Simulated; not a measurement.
**W2C monolayer under uniaxial strain along a, the zigzag direction, with the width clamped**

Wanted: the shifts of the zone-centre modes of W2C monolayer with strain.

Calculated with an electronic-structure code; DFT PBE, scalar-relativistic, plane waves, PAW; PAW set soft_1.

### Step 1. Set-up

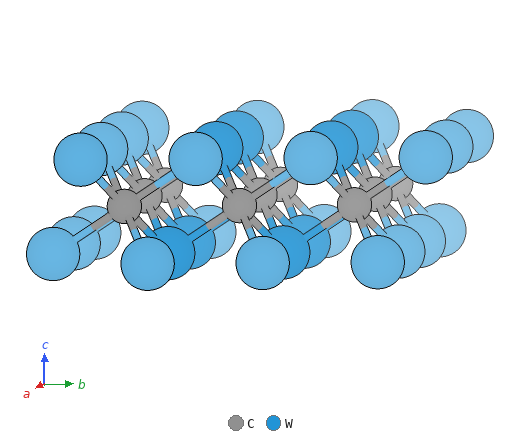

Start, viewed slightly off an axis; carbon grey, tungsten blue. 2×2×1 cells are drawn. Some periodic images of atoms are drawn too.

The cell holds 3 atoms: 1 C and 2 W. Cell: a = 2.900 Å, b = 2.900 Å, c = 28.600 Å, α = 90.0°, β = 90.0°, γ = 120.0°. Vacuum lies along c. The height across the vacuum is the one that the program set for its solve, not the one typed.

As a file:

```cif
data_structure
_symmetry_space_group_name_H-M 'P 1'
_symmetry_Int_Tables_number 1
_cell_length_a 2.9000
_cell_length_b 2.9000
_cell_length_c 28.6000
_cell_angle_alpha 90.000
_cell_angle_beta 90.000
_cell_angle_gamma 120.000
_cell_volume 208.30
loop_
_atom_site_label
_atom_site_type_symbol
_atom_site_fract_x
_atom_site_fract_y
_atom_site_fract_z
_atom_site_occupancy
C1 C 0.00000 0.00000 0.34965 1
W2 W 0.33333 0.66667 0.39161 1
W3 W 0.66667 0.33333 0.30769 1
```

### Step 2. A rough relaxation first

The start is far from rest, so a relaxation with loose tolerances brings it close first. The program lengthens the typed cell of 20.0 Å along the normal to 28.6 Å, as its cut-off of the electrostatics needs, and moves no atom.

input.yaml reads:

```yaml
crystal:
  lattice:
    - [2.9, 0.0, 0.0]
    - [-1.45, 2.51147, 0.0]
    - [0.0, 0.0, 20.0]
  atoms:
    - { symbol: C, position: [0.0, 0.0, 0.5] }
    - { symbol: W, position: [0.333333, 0.666667, 0.56] }
    - { symbol: W, position: [0.666667, 0.333333, 0.44] }
  periodic: [true, true, false]
kpoints:
  mp_grid: { grid: [9, 9, 1] }
hamiltonian:
  xc: pbe
  pseudopotentials: { kind: paw, paw: { folder: soft_1 } }
scf:
  occupations: { method: gaussian, width: 0.1 }
output:
  forces: true
  stress: true
  eigenvalues: true
relax:
  adjacent_minimum: "off"
  f_tol: 0.05
  max_steps: 80
  cell: { stress_2d_tol: 0.02 }
```

Command:

```
$ dft run input.yaml --threads 4 --pin off --max-ram 16384MiB --backend cpu --events-out ev --progress --plain --runs-dir out
```

Numbers of over 12 decimals in the logs are rounded to 6 here.

What it wrote:

```text
[...]
F+E_penalty+E_count = -21019.73371604 eV   max|allowed force component| = 1.295e-3 eV/Å   (the final SCF, on the basis selected at the relaxed cell)
  cell:  # Å, volume = 203.6850 Å³
    - [2.867683, 0, 0]
    - [-1.433842, 2.483487, 0]
    - [0, 0, 28.6]
  atoms:
    - { symbol: C, position: [0, 0, 0.349650] }
    - { symbol: W, position: [0.333333, 0.666667, 0.396291] }
    - { symbol: W, position: [0.666667, 0.333333, 0.303010] }
[key lines of the parts left out:]
SCF converged after 7 iterations
Free energy (F): -21019.733716 eV
Fermi energy:    -5.190260 eV
P = ½ c Tr σ = -0.0046 N/m
```

Run time: 13 s. Hardware: 4 threads of Arm Neoverse V2, shared host; peak memory 0.47 GiB; 45 s of CPU time.

Step by step:

```
step  energy less that of the first step (eV)  largest force component (eV/Å)  volume (Å³)
   1                                   0.0000                          1.4053       208.30
   2                                  -0.0969                          0.2490       218.72
   3                                  -0.1108                          0.2106       215.36
   4                                  -0.1339                          0.8797       202.83
   5                                  -0.1566                          0.4684       206.48
   6                                  -0.1765                          0.3425       204.56
   7                                   0.3718                          2.0833       188.32
   8                                  -0.1836                          0.0756       203.70
   9                                  -0.1839                          0.0026       203.56
  10                                  -0.1839                          0.0009       203.73
  11                                  -0.1839                          0.0014       203.69
 12*                                  -0.1831                          0.0013       203.69
```

Relaxation steps marked * repeat the geometry before them on a plane-wave basis chosen anew for their cell, so energy and pressure can jump there. Relaxation step 7 was tried and not accepted.

Forces are held to the 12 operations that the run works with; a distortion that breaks them can't arise in this run.

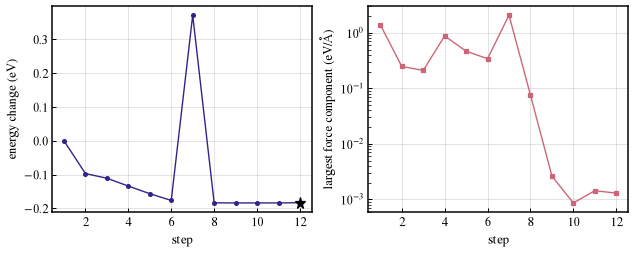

Energy and largest force along the relaxation. Stars mark steps on a basis chosen anew.

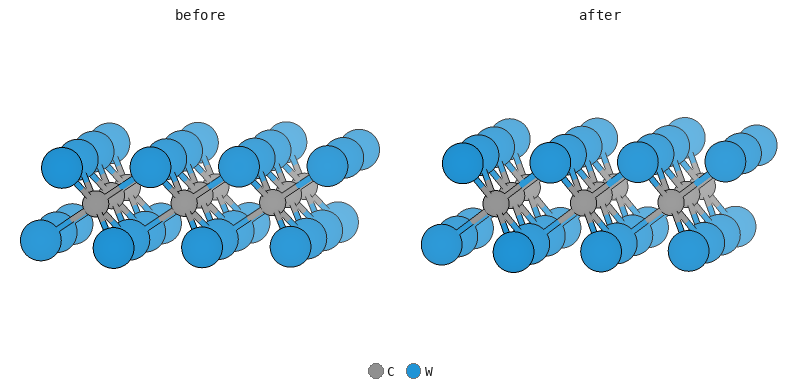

The structure before and after the relaxation, drawn at the same scale.

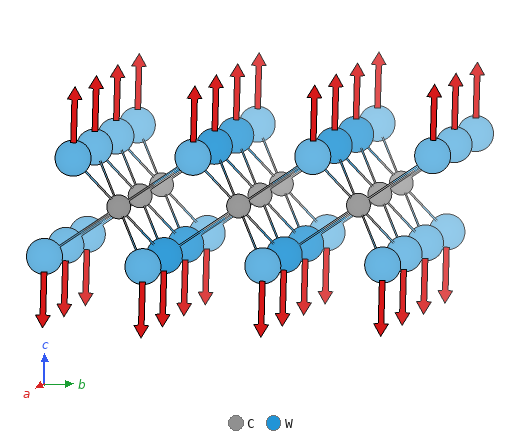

Displacements in the relaxation, exaggerated, measured against the changing cell; the longest in the cell stands for 0.13 Å. 2×2×1 cells are drawn. Some periodic images of atoms are drawn too.

```
cell as run  before  after  change
      a (Å)   2.900  2.868  -1.1 %
      b (Å)   2.900  2.868  -1.1 %
```

The atoms that moved most (Å, along periodic axes as changes of fractional coordinates times the final cell, across vacuum about the mean position):

```csv
atom,dx,dy,dz,length
W3,0.000,0.000,-0.134,0.134
W2,0.000,0.000,0.134,0.134
```

The relaxed structure:

```cif
data_structure
_symmetry_space_group_name_H-M 'P 1'
_symmetry_Int_Tables_number 1
_cell_length_a 2.8677
_cell_length_b 2.8677
_cell_length_c 28.6000
_cell_angle_alpha 90.000
_cell_angle_beta 90.000
_cell_angle_gamma 120.000
_cell_volume 203.69
loop_
_atom_site_label
_atom_site_type_symbol
_atom_site_fract_x
_atom_site_fract_y
_atom_site_fract_z
_atom_site_occupancy
C1 C 0.00000 0.00000 0.34965 1
W2 W 0.33333 0.66667 0.39629 1
W3 W 0.66667 0.33333 0.30301 1
```

Numbers from this step:

- gap on the k-mesh: 0 eV
- area per atom: 2.374 Å²

The relaxation ends with a largest force component of 0.0013 eV/Å.

### Step 3. Bringing the structure to rest

Harmonic phonons are second derivatives at a point where the forces vanish, and they are wanted at zero stress, so atoms and cell are relaxed first.

input.yaml reads:

```yaml
crystal:
  lattice:
    - [2.8676834885, 0.0, 0.0]
    - [-1.4338417442, 2.483486751, 0.0]
    - [0.0, 0.0, 28.6]
  atoms:
    - { symbol: C, position: [0.0, 0.0, 0.3496503497] }
    - { symbol: W, position: [0.3333333333, 0.6666666667, 0.3962911893] }
    - { symbol: W, position: [0.6666666667, 0.3333333333, 0.30300951] }
  periodic: [true, true, false]
kpoints:
  mp_grid: { grid: [18, 18, 1] }
hamiltonian:
  xc: pbe
  pseudopotentials: { kind: paw, paw: { folder: soft_1 } }
scf:
  occupations: { method: gaussian, width: 0.1 }
output:
  forces: true
  stress: true
  eigenvalues: true
  write_density: true
  write_potential: true
  elf: true
  volumetric_format: npy
relax:
  adjacent_minimum: "off"
  f_tol: 0.005
  max_steps: 80
  cell: { stress_2d_tol: 0.02 }
```

What it wrote:

```text
[...]
Crystal: 3 atoms, lattice volume = 203.685 Å³
Basis set: ecut = 420 eV, 3983 PW (Γ), exchange–correlation on 40×40×384 points (8 copies of the dense FFT grid, shifted against one another)
Bands: 20, of which v1, the nominal top of the filled ones, is band 16 counted from 1 (15 counted from 0)
Symmetry: 12 space group operations
[...]
k-points: 37 of 324
[...]
SCF iter   1: F=—  HF=-21022.477126 eV  |F-HF|=—  |Δ(HF+E_count)|=         —  Δρ=5.42e-2  dr2=1.35e1  ethr=3.10e-3  ⟨swp⟩=11.6  Hψ=6109  notcnv=0
[...]
SCF iter   9: F=-21019.724581 eV  HF=-21019.724581 eV  |F-HF|=2.72e-8  |Δ(HF+E_count)|=   1.33e-8  Δρ=2.67e-6  dr2=1.06e-8  ethr=3.13e-10  ⟨swp⟩=23.4  Hψ=10114  notcnv=0
SCF 1 converged in 9 iterations: F = -21019.724581 eV  dr2 = 1.06e-8
[...]
relax step   1: F+E_penalty+E_count = -21019.72458130 eV  Δ(F+E_penalty+E_count) = +0.000e0 eV  max|allowed force component| = 9.976e-2 eV/Å  Δτ_max = 0.0000 Å  P = +0.279 N/m  Ω = 203.685 Å³  fix = [c, alpha, beta]  reactions: c +0.000 N/m  (9 SCF iters, dr2 threshold 1.00e-7 eV, accepted)
Crystal: 3 atoms, lattice volume = 205.053 Å³
Basis set: ecut = 420 eV, 3995 PW (Γ), exchange–correlation on 40×40×384 points (8 copies of the dense FFT grid, shifted against one another)
[...]
SCF iter   5: F=-21019.725786 eV  HF=-21019.725786 eV  |F-HF|=1.73e-7  |Δ(HF+E_count)|=   5.68e-7  Δρ=6.25e-6  dr2=1.12e-7  ethr=9.37e-10  ⟨swp⟩=21.2  Hψ=10042  notcnv=0
SCF 2 converged in 5 iterations: F = -21019.725786 eV  dr2 = 1.12e-7
relax step   2: F+E_penalty+E_count = -21019.72578578 eV  Δ(F+E_penalty+E_count) = -1.204e-3 eV  max|allowed force component| = 4.403e-2 eV/Å  Δτ_max = 0.0108 Å  P = -0.337 N/m  Ω = 205.053 Å³  energy of the carried Pulay correction = -2.510e-4 eV  fix = [c, alpha, beta]  reactions: c -0.000 N/m  (5 SCF iters, dr2 threshold 3.00e-7 eV, accepted)
Crystal: 3 atoms, lattice volume = 204.610 Å³
[...]
SCF iter   5: F=-21019.725609 eV  HF=-21019.725609 eV  |F-HF|=1.54e-8  |Δ(HF+E_count)|=   1.57e-7  Δρ=5.73e-6  dr2=7.63e-8  ethr=5.54e-10  ⟨swp⟩=23.1  Hψ=9408  notcnv=0
SCF 3 converged in 5 iterations: F = -21019.725609 eV  dr2 = 7.63e-8
relax step   3: F+E_penalty+E_count = -21019.72560883 eV  Δ(F+E_penalty+E_count) = +1.769e-4 eV  max|allowed force component| = 7.888e-2 eV/Å  Δτ_max = 0.0048 Å  P = +0.537 N/m  Ω = 204.610 Å³  energy of the carried Pulay correction = -1.698e-4 eV  fix = [c, alpha, beta]  (5 SCF iters, dr2 threshold 1.77e-7 eV, rejected (line search))
[...]
relax step   4: F+E_penalty+E_count = -21019.72596330 eV  Δ(F+E_penalty+E_count) = -1.775e-4 eV  max|allowed force component| = 6.332e-4 eV/Å  Δτ_max = 0.0015 Å  P = -0.001 N/m  Ω = 204.856 Å³  energy of the carried Pulay correction = -2.149e-4 eV  fix = [c, alpha, beta]  reactions: c -0.000 N/m  (9 SCF iters, accepted)
[...]
SCF iter   6: F=-21019.726173 eV  HF=-21019.726173 eV  |F-HF|=0.00e0  |Δ(HF+E_count)|=   1.74e-9  Δρ=1.11e-8  dr2=1.74e-13  ethr=1.00e-12  ⟨swp⟩=14.2  Hψ=5637  notcnv=0
SCF 5 converged in 6 iterations: F = -21019.726173 eV  dr2 = 1.74e-13
relax step   5: F+E_penalty+E_count = -21019.72617260 eV  Δ(F+E_penalty+E_count) = -2.093e-4 eV  max|allowed force component| = 6.602e-4 eV/Å  Δτ_max = 0.0000 Å  P = +0.002 N/m  Ω = 204.856 Å³  fix = [c, alpha, beta]  reactions: c +0.000 N/m  stress off target by 2.27e-3 N/m on what of the cell is left free  SCF on the basis re-selected at this cell (its energy is not comparable with the rows above)  (6 SCF iters)
basis re-selected at this cell: Δ(F+E_penalty+E_count) = -2.093e-4 eV, ΔP = +0.004 N/m vs the last step (what re-selecting the basis moved, of the pressure what is left beyond the Pulay correction that the steps carried, after the strain that the cell walked since its last selection, with what the two solves' SCF thresholds leave and, on support functions, any second-order correction that the steps lacked; it is no m [...]
SCF converged after 6 iterations
Free energy (F): -21019.726173 eV
[...]
Internal energy: -21019.719601 eV  (E = F + TS)
E sigma→0 (E₀):  -21019.722887 eV
Entropy (-TS):   -0.006572 eV (-2.191 meV/atom)
Fermi energy:    -5.195853 eV
[...]
--- Forces (eV/Å), atoms counted from 1 ---
  atom   1  C      0.00000000     0.00000000     0.00000000
  atom   2  W      0.00000000     0.00000000    -0.00066017
  atom   3  W      0.00000000    -0.00000000     0.00066017
  max |Σ_I F_I| component: 1.08e-19 eV/Å
--- 2D stress c σ (N/m, compression-positive) ---
        0.002272      -0.000000      -0.000000
       -0.000000       0.002272      -0.000000
       -0.000000      -0.000000       0.000000
  P = ½ c Tr σ = 0.0023 N/m
--- Band table (eV; the first three rows and the last of 37) ---
  k-point 0: bands = [... 12 lower, -8.9202, -6.2010, -6.1390, -5.9977, -5.9977, -3.9454, -3.9454, -3.5807]
  k-point 1: bands = [... 12 lower, -8.8373, -6.3049, -6.1632, -6.0588, -5.8935, -4.2779, -4.1204, -3.5259]
  k-point 2: bands = [... 12 lower, -8.6539, -6.6438, -6.5185, -5.9016, -5.5863, -4.5188, -4.3056, -3.5053]
  k-point 36: bands = [... 12 lower, -6.7130, -6.6241, -6.6241, -5.9627, -3.4762, -3.4762, -2.2677, -2.2677]
--- Relaxed structure (4 steps of the walk, 3 accepted, 1 SCFs on fresh bases) ---
[...]
cell:  # Å, volume = 204.8560 Å³
    - [2.875915, -2.895051341474056e-11, 0]
    - [-1.437957, 2.490615, 0]
    - [0, 0, 28.6]
  atoms:
    - { symbol: C, position: [0, 0, 0.349650] }
    - { symbol: W, position: [0.333333, 0.666667, 0.395861] }
    - { symbol: W, position: [0.666667, 0.333333, 0.303440] }
```

Elapsed: 14 s, on 4 threads; peak memory 0.55 GiB; 52 s of CPU time.

Relaxation path:

```csv
step,energy less that of the first step (eV),largest force component (eV/Å),volume (Å³)
1,0.0000,0.0998,203.69
2,-0.0012,0.0440,205.05
3,-0.0010,0.0789,204.61
4,-0.0014,0.0006,204.86
5*,-0.0016,0.0007,204.86
```

Relaxation steps marked * repeat the geometry before them on a plane-wave basis chosen anew for their cell, so energy and pressure can jump there. Relaxation step 3 was tried and not accepted.

Forces are held to the 12 operations that the run works with; a distortion that breaks them can't arise in this run.

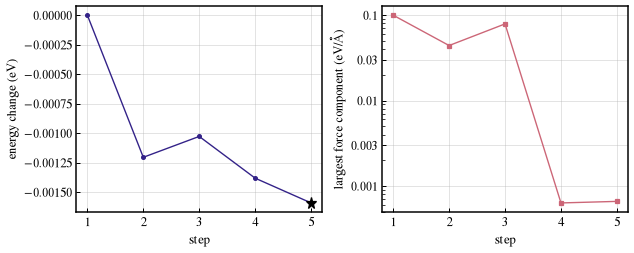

Energy and largest force along the relaxation. Stars mark steps on a basis chosen anew.

```csv
cell as run,before,after,change
a (Å),2.868,2.876,+0.3 %
b (Å),2.868,2.876,+0.3 %
```

The atoms that moved most (Å, along periodic axes as changes of fractional coordinates times the final cell, across vacuum about the mean position):

| atom | dx | dy | dz | length |
| --- | --- | --- | --- | --- |
| W3 | 0.000 | 0.000 | 0.012 | 0.012 |
| W2 | 0.000 | 0.000 | -0.012 | 0.012 |

The relaxed structure:

```xyz
3
Lattice="2.8759 0.0000 0.0000 -1.4380 2.4906 0.0000 0.0000 0.0000 28.6000" Properties=species:S:1:pos:R:3
C     0.0000    0.0000   10.0000
W     0.0000    1.6604   11.3216
W     1.4380    0.8302    8.6784
```

This step gave:

```
area per atom : 2.388 Å²
```

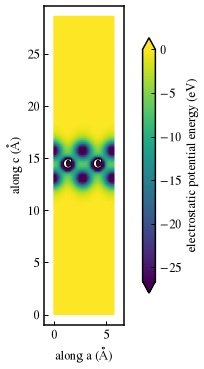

Electrostatic potential energy in the ac plane at fractional y = 0.000, with atoms of C within 0.2 Å of it. With pseudopotentials it is smooth inside the atoms' cores, unlike the true potential. The map starts off the cell's origin, so that atoms lie inside it.

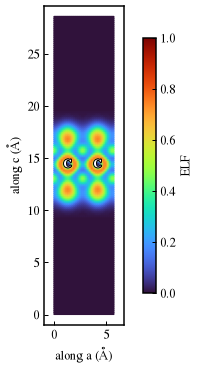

ELF in the ac plane at fractional y = 0.000, with atoms of C within 0.2 Å of it. It is the smooth field of the valence electrons, not physical close to the nuclei. The map starts off the cell's origin, so that atoms lie inside it.

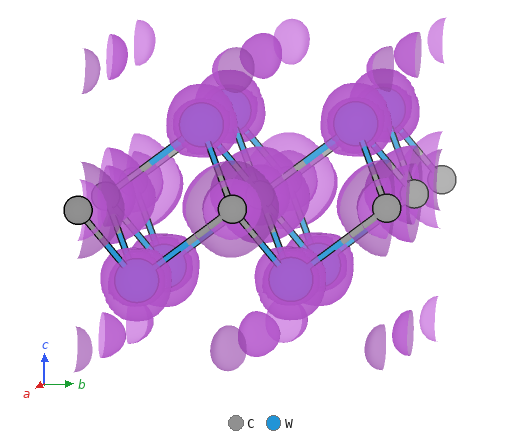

Surface of ELF = 0.68. 2×2×1 cells are drawn.

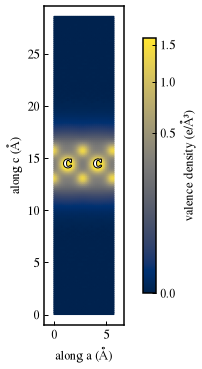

Valence density in the ac plane at fractional y = 0.000, with atoms of C within 0.2 Å of it. It is the smooth field of the valence electrons, not physical close to the nuclei. The map starts off the cell's origin, so that atoms lie inside it. The colour scale is stretched toward low values.

### Step 4. Tight relaxation

Phonons need small forces and stress, so the relaxation is finished with tight tolerances on 18×18×1 k points.

input.yaml, the sections that differ from step 3:

```yaml
crystal:
  lattice:
    - [2.8759148735, 0.0, 0.0]
    - [-1.4379574367, 2.4906153396, 0.0]
    - [0.0, 0.0, 28.6]
  atoms:
    - { symbol: C, position: [0.0, 0.0, 0.3496503497] }
    - { symbol: W, position: [0.3333333333, 0.6666666667, 0.3958610349] }
    - { symbol: W, position: [0.6666666667, 0.3333333333, 0.3034396644] }
  periodic: [true, true, false]
scf:
  occupations: { method: methfessel_paxton, width: 0.2 }
relax:
  adjacent_minimum: "off"
  f_tol: 0.001
  max_steps: 60
  cell: { stress_2d_tol: 0.002 }
# kpoints, hamiltonian, output: as in step 3
```

What it wrote:

```text
[...]
Crystal: 3 atoms, lattice volume = 204.856 Å³
Basis set: ecut = 420 eV, 3995 PW (Γ), exchange–correlation on 40×40×384 points (8 copies of the dense FFT grid, shifted against one another)
Bands: 20, of which v1, the nominal top of the filled ones, is band 16 counted from 1 (15 counted from 0)
Symmetry: 12 space group operations
[...]
k-points: 37 of 324
[...]
--- Relaxed structure (4 steps of the walk, 3 accepted, 1 SCFs on fresh bases) ---
[...]
cell:  # Å, volume = 204.5731 Å³
    - [2.873928, -2.884764195148108e-11, 0]
    - [-1.436964, 2.488895, 0]
    - [0, 0, 28.6]
  atoms:
    - { symbol: C, position: [0, 0, 0.349650] }
    - { symbol: W, position: [0.333333, 0.666667, 0.395966] }
    - { symbol: W, position: [0.666667, 0.333333, 0.303335] }
[key lines of the parts left out:]
SCF converged after 6 iterations
Free energy (F): -21019.722798 eV
Fermi energy:    -5.200163 eV
P = ½ c Tr σ = -0.0009 N/m
```

Wall time 14 s (4 threads); peak memory 0.55 GiB.

Little changed from the start: no atom moved by 0.005 Å and no cell edge by 0.1 %.

Numbers from this step:

```
area per atom : 2.384 Å²
```

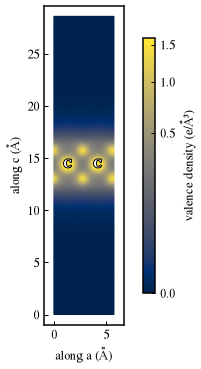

Valence density in the ac plane at fractional y = 0.000, with atoms of C within 0.2 Å of it. It is the smooth field of the valence electrons, not physical close to the nuclei. The map starts off the cell's origin, so that atoms lie inside it. The colour scale is stretched toward low values.

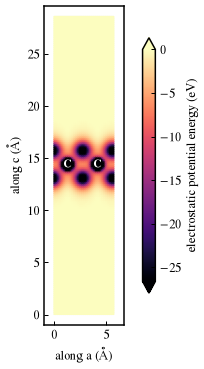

Electrostatic potential energy in the ac plane at fractional y = 0.000, with atoms of C within 0.2 Å of it. With pseudopotentials it is smooth inside the atoms' cores, unlike the true potential. The map starts off the cell's origin, so that atoms lie inside it.

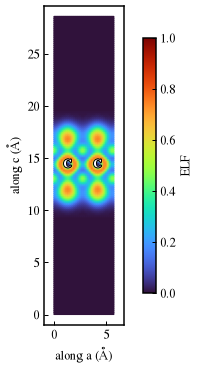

ELF in the ac plane at fractional y = 0.000, with atoms of C within 0.2 Å of it. It is the smooth field of the valence electrons, not physical close to the nuclei. The map starts off the cell's origin, so that atoms lie inside it.

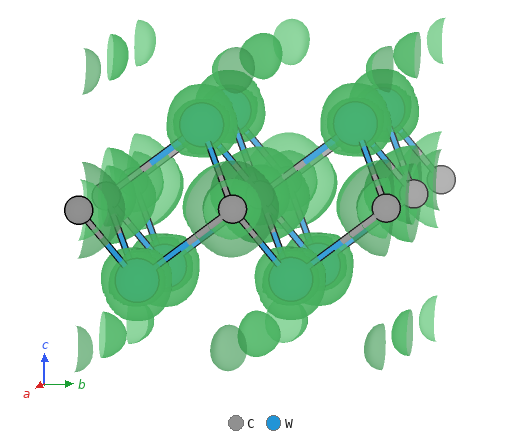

Surface of ELF = 0.68. 2×2×1 cells are drawn.

The largest force component left is 0.010 meV/Å, within the tolerances set.

(Continued in part 2 of 3.)

[Logs are printed without paths, hosts, clocks, repeated set-up lines and the standing remarks that a program may print on its own settings, such as how far it seeks lower states.]

[Hosts, paths, dates, database ids (printed as entryN), source tags and the programs' standing remarks are cut or masked in the printed files.]
